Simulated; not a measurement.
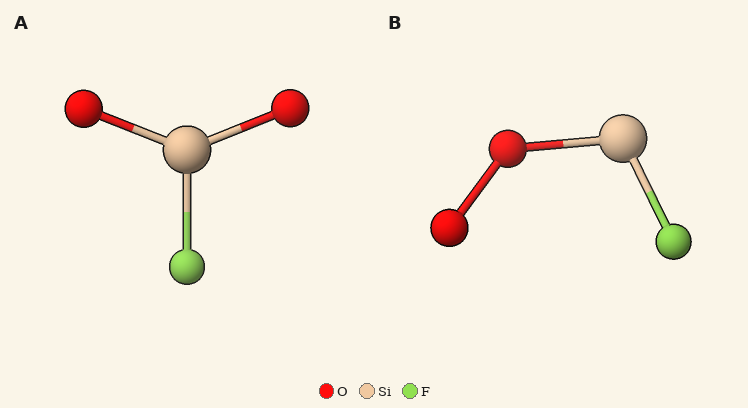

2 stationary structures of one formula. Charge −1, singlet. Geometries: PBE0-D4/def2-TZVPD. Electronic energies: r2SCAN-D4/def2-TZVPPD, without zero-point energy. No frequency run is at hand to confirm each as a minimum.

Which is lowest in energy, and by how much?

A is lowest (C2v); B lies 5.391 eV above it (Cs).

Run times: of two timed runs behind this (r2SCAN-D4/def2-TZVPPD; inputs of 4 atoms), the shorter took 2.8 s of wall time and the longer 3.4 s, on 2 threads of Arm Neoverse V1. The hosts were shared, and the program was a development build.
